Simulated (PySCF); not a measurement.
NMR shielding calculation of GeBPH$_{4}$O$_{7}$

- system: GeBPH$_{4}$O$_{7}$
- method: GIAO PBE0/pcSseg-1 NMR shielding, non-relativistic, gas phase (PySCF 2.14.0)

The geometry comes from this level: PBE0-D3(BJ)/def2-SVP. Figures and captions count atoms from 1; the log counts them from 0 in places.

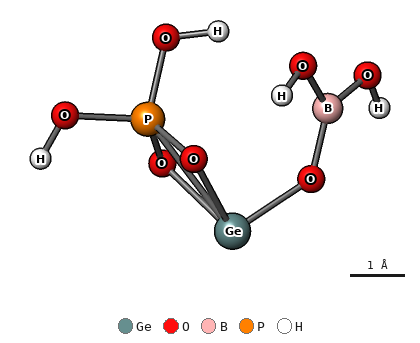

Fig. 1: The structure (ball-and-stick view, seen at a tilt). Sticks mark near contacts.

## Input
```
{"job": {"kind": "nmr", "xc": "PBE0", "basis": "pcSseg-1"}, "charge": 0, "multiplicity": 1}
Ge    -0.403367    -1.984298    -0.673600
O      1.306390    -1.447253    -0.383809
B      1.876535    -0.330106     0.153501
O      3.004959     0.222139    -0.354601
O      1.310909     0.323460     1.239200
O     -1.206220    -0.818533     0.867332
P     -1.497118     0.372903    -0.092411
O     -1.033484    -0.199062    -1.456960
O     -3.013703     0.843901    -0.136262
O     -0.801120     1.702873     0.378186
H      3.292910    -0.255738    -1.138344
H      0.600262    -0.222789     1.611537
H     -3.549936     0.286210    -0.714552
H      0.107636     1.492868     0.716099
```

The first line tells a small driver script what to run in PySCF; the rest is the geometry in Å.

Run as:
```bash
OMP_NUM_THREADS=1 python <driver script> task.json out
```

## What the program printed
```
coarse grid: 65160 points
cycle   1  E = -2970.7759495179  dE =  1.439e+00  |g| = 1.824e+00  |ddm| = 3.758e+00
cycle   2  E = -2970.1620686915  dE =  6.139e-01  |g| = 2.570e+00  |ddm| = 2.558e+00
cycle   3  E = -2971.2614891875  dE = -1.099e+00  |g| = 2.452e-01  |ddm| = 1.667e+00
cycle   4  E = -2971.2692111153  dE = -7.722e-03  |g| = 1.447e-01  |ddm| = 2.222e-01
cycle   5  E = -2971.2727633992  dE = -3.552e-03  |g| = 2.418e-02  |ddm| = 9.120e-02
cycle   6  E = -2971.2728478289  dE = -8.443e-05  |g| = 1.028e-02  |ddm| = 1.871e-02
cycle   7  E = -2971.2728654112  dE = -1.758e-05  |g| = 2.524e-03  |ddm| = 7.601e-03
cycle   8  E = -2971.2728663838  dE = -9.726e-07  |g| = 9.035e-04  |ddm| = 1.994e-03
final grid: 136120 points
cycle   9  E = -2971.2728274093  dE =  2.248e-07  |g| = 1.578e-03  |ddm| = 2.037e-03
cycle  10  E = -2971.2728262345  dE =  1.175e-06  |g| = 3.006e-03  |ddm| = 2.682e-03
cycle  11  E = -2971.2728278359  dE = -1.601e-06  |g| = 2.371e-04  |ddm| = 1.816e-03
cycle  12  E = -2971.2728278446  dE = -8.774e-09  |g| = 2.765e-05  |ddm| = 1.404e-04
cycle  13  E = -2971.2728278448  dE = -1.446e-10  |g| = 7.557e-06  |ddm| = 2.041e-05
```

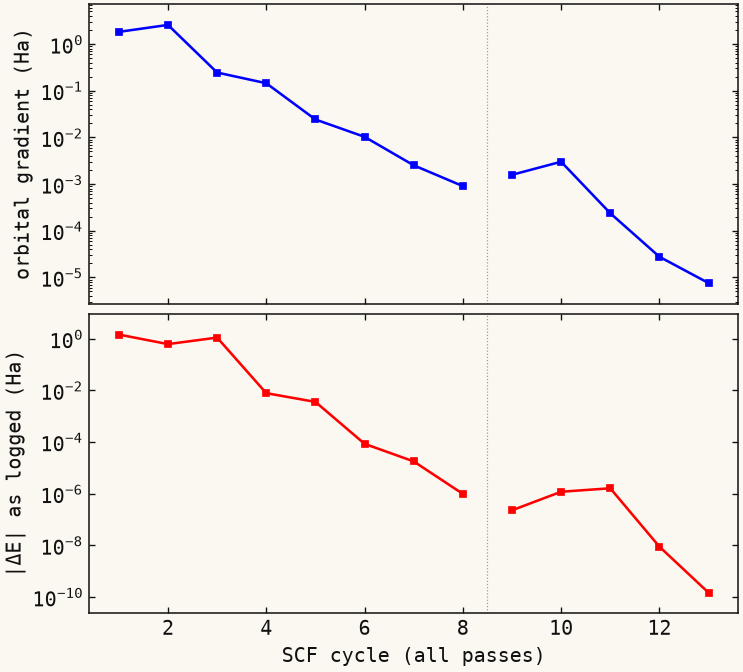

Fig. 2: Convergence of the self-consistent field: orbital gradient and size of the energy change against the SCF cycle. The dotted line marks the change from a coarse to the final integration grid. The first 8 cycles use a coarse grid, the final grid takes over at cycle 9, and the field converges after 13 cycles in all.

```
converged SCF energy = -2971.2728278448

GIAO shielding tensors (ppm)
atom      isotropic    diamagn.    paramagn.     s11        s22        s33       span
  0 Ge    1546.448    2754.782   -1208.333   1264.998   1341.591   2032.757    767.759
  1 O      132.362     406.942    -274.579     26.030    146.881    224.176    198.146
  2 B       82.035     198.544    -116.509     71.134     84.721     90.250     19.116
  3 O      235.131     385.629    -150.498    155.705    264.021    285.667    129.962
  4 O      218.580     395.076    -176.495    154.607    240.848    260.285    105.678
  5 O      126.740     404.590    -277.850     83.526    123.689    173.004     89.479
  6 P      291.036     968.275    -677.239    264.907    285.206    322.995     58.088
  7 O      115.488     404.177    -288.689     82.396    122.580    141.487     59.091
  8 O      220.555     386.488    -165.933    183.233    193.616    284.814    101.580
  9 O      195.484     393.855    -198.371    155.246    169.845    261.362    106.116
 10 H       28.031      31.199      -3.169     21.308     24.886     37.898     16.591
 11 H       26.444      35.031      -8.587     19.819     24.330     35.183     15.364
 12 H       27.818      28.674      -0.856     20.183     23.727     39.545     19.363
 13 H       22.551      32.302      -9.751      9.724     18.868     39.062     29.338
```

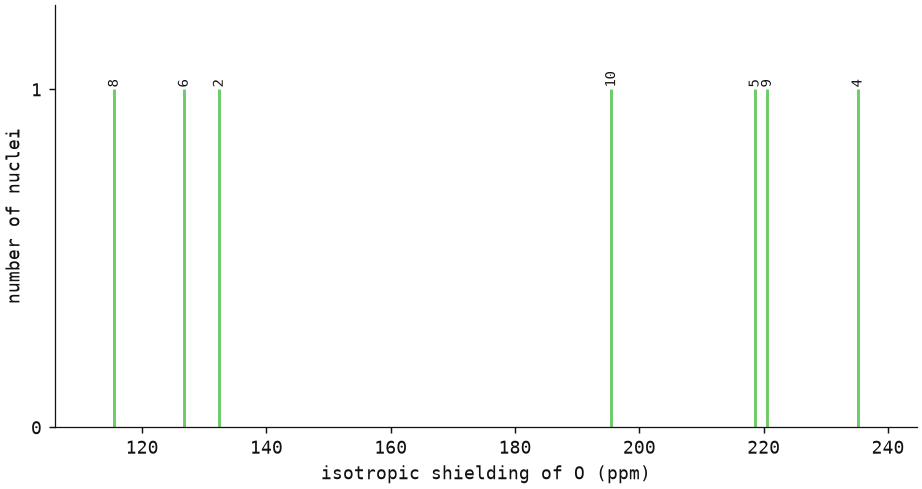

Fig. 3: Isotropic shieldings of the oxygen nuclei in this fixed geometry, labelled by atom number; shielding grows to the right, so chemical shift grows to the left. The least shielded is O8 (115.5 ppm), the most shielded O4 (235.1 ppm).

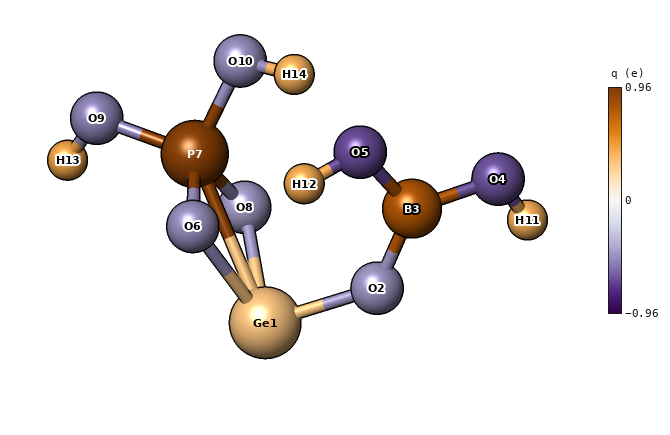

Fig. 4: ESP-fitted charges, as the colour of each atom (ball-and-stick view, seen at a tilt; atoms are numbered from 1 in the order of the input). By element: Ge +0.31, O −0.67 to −0.44, B +0.78, P +0.91 and H +0.40 to +0.44 e.

## Results in brief

```json
{"quantity": "outcome", "value": "converged"}
{"quantity": "total energy", "value": "−2971.272828 hartree"}
{"quantity": "HOMO", "value": "−8.17 eV"}
{"quantity": "LUMO", "value": "−1.11 eV"}
{"quantity": "dipole moment", "value": "3.27 D"}
{"quantity": "isotropic shielding, Ge", "value": "1546.4 ppm"}
{"quantity": "isotropic shielding, O", "value": "115.5 to 235.1 ppm"}
{"quantity": "isotropic shielding, B", "value": "82.0 ppm"}
{"quantity": "isotropic shielding, P", "value": "291.0 ppm"}
{"quantity": "isotropic shielding, H", "value": "22.6 to 28.0 ppm"}
{"quantity": "hardware", "value": "1 CPU thread, shared host"}
{"quantity": "wall time", "value": "47 s"}
{"quantity": "peak memory", "value": "1.4 GiB"}
```

## Remarks

Spin–orbit coupling is left out, which matters for the heavy atoms.

Hardware used: one thread of Arm Neoverse V1. The machine was shared with other jobs.
